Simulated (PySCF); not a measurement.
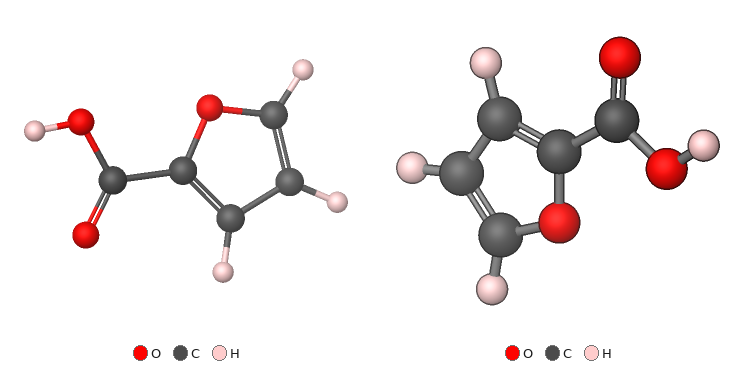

Both panels show the same species.

The geometry was computed by an optimisation with GFN2-xTB. No frequency run is at hand to confirm it as a minimum.

Description:

It has 12 atoms: 5 carbon, 4 hydrogen and 3 oxygen (C5H4O3). As SMILES it reads `O=C(O)c1ccco1`. Independent rings (smallest set): 1 of 5 members, 1 of them aromatic. Among its groups: carboxylic acid. This geometry has Cs symmetry. All atoms lie on one plane. Coordination: 5 C trigonal planar; 2 O bent.

More results for the same structure follow; atom numbers are the same in all pictures, views and colours differ.

## Dipole moment

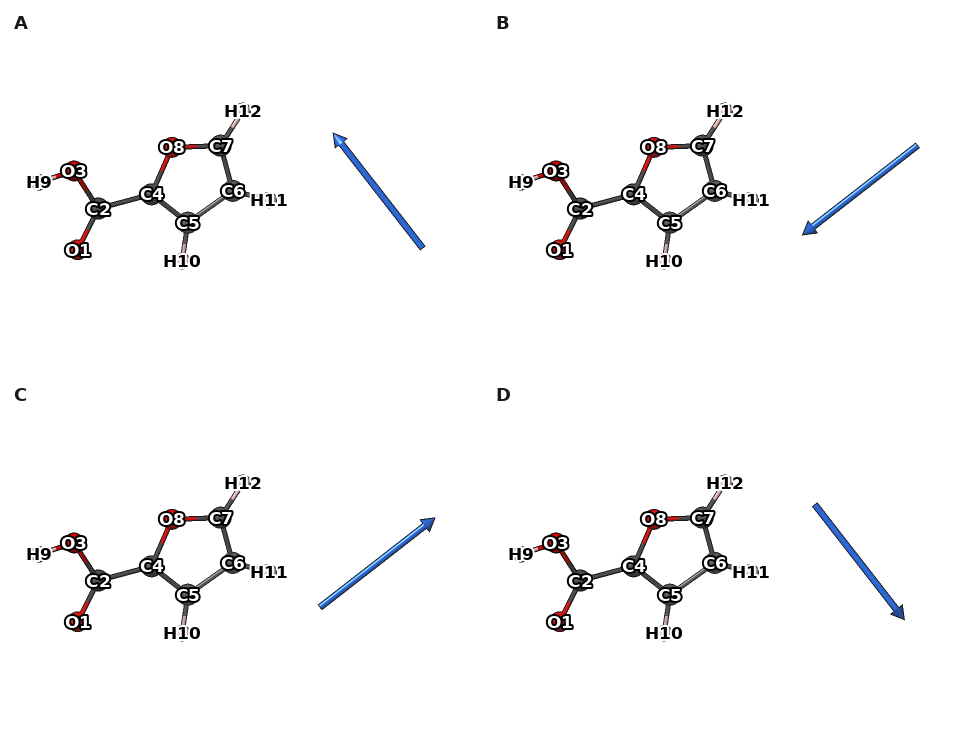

The same molecule four times, each with an arrow. No frequency run is at hand to confirm it as a minimum. Level of theory: PBE0/pcSseg-1, gas phase (PySCF 2.14.0).

**Which arrow points along the dipole moment, from the negative to the positive end?**

C. The dipole moment is 2.13 D; it points from the side of O1 to the side of H12 (the outermost atoms at the two ends).

## Charges

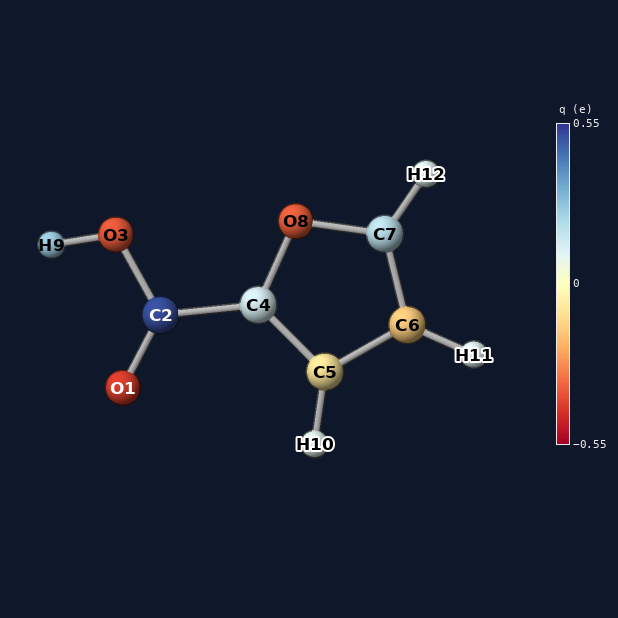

Atoms are coloured by their Mulliken charges. No frequency run is at hand to confirm it as a minimum. Method: PBE0/pcSseg-1, gas phase (PySCF 2.14.0).

List the Mulliken charges.

| atom | value (e) |
| --- | --- |
| O1 | −0.41 |
| C2 | 0.50 |
| O3 | −0.36 |
| C4 | 0.12 |
| C5 | −0.08 |
| C6 | −0.15 |
| C7 | 0.18 |
| O8 | −0.35 |
| H9 | 0.25 |
| H10 | 0.09 |
| H11 | 0.10 |
| H12 | 0.10 |

## NMR shielding

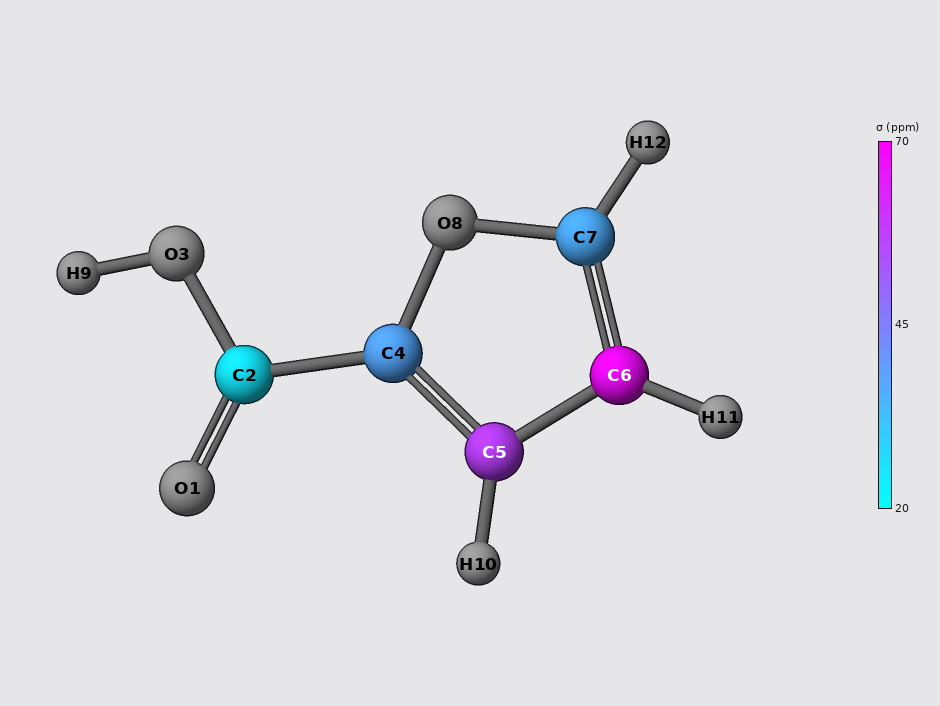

Atoms are coloured by their isotropic NMR shieldings (C only, the others grey). No frequency run is at hand to confirm it as a minimum. Method: GIAO PBE0/pcSseg-1 NMR shielding, non-relativistic, gas phase (PySCF 2.14.0).

Give the isotropic NMR shieldings of the C atoms atom by atom.

```csv
atom,σ (ppm)
C2,24.2
C4,36.9
C5,57.3
C6,67.8
C7,35.6
```

Mulliken values depend strongly on the basis set and can even reverse the polarity of a bond.

Run time: the PBE0/pcSseg-1 NMR shielding run behind this (12 atoms in its input) needed 12 s of wall time on one thread (processor not recorded).
